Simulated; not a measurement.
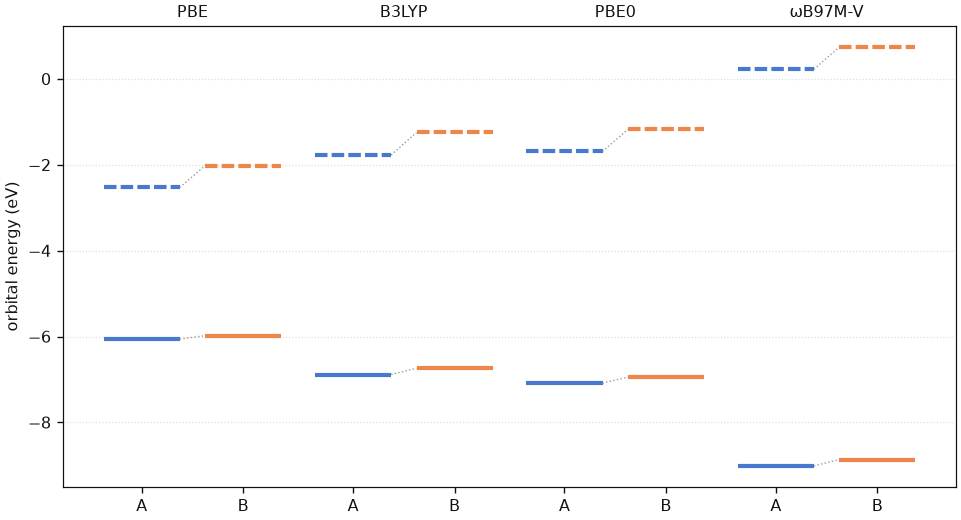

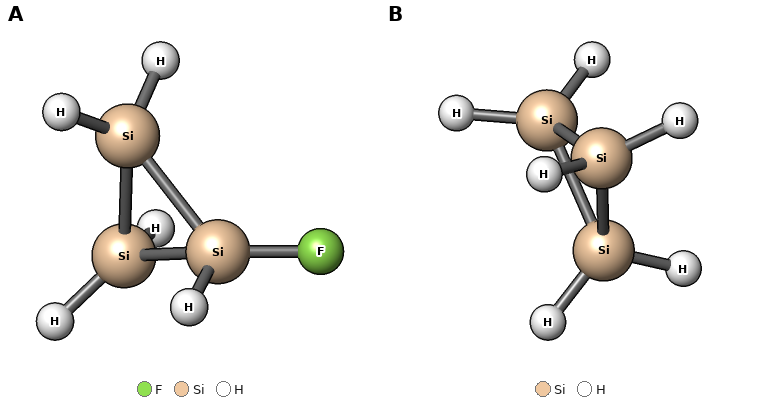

One change: A, Si₃H₅F (SMILES F[SiH]1[SiH2][SiH2]1), becomes B, Si₃H₆ (SMILES [SiH2]1[SiH2][SiH2]1). F on Si is replaced by H. HOMO (solid) and LUMO (dashed) computed in def2-TZVPP at PBE0-D4/def2-TZVP geometries, both minima by their frequencies, gas phase. Empty levels above zero depend strongly on the basis.

### What does the change do to HOMO and LUMO?

PBE: the HOMO rises by 0.08 eV, the LUMO rises by 0.51 eV, and the separation goes from 3.53 to 3.96 eV. B3LYP: the HOMO rises by 0.15 eV, the LUMO rises by 0.53 eV, and the separation goes from 5.11 to 5.49 eV. PBE0: the HOMO rises by 0.14 eV, the LUMO rises by 0.51 eV, and the separation goes from 5.40 to 5.77 eV. ωB97M-V: the HOMO rises by 0.15 eV, the LUMO rises by 0.51 eV, and the separation goes from 9.24 to 9.61 eV.

### Do the functionals agree on the effect?

They agree on the direction for both levels; the HOMO shift lies between 0.08 and 0.15 eV and the LUMO shift between 0.51 and 0.53 eV, while the separations themselves differ by up to 5.7 eV between functionals.
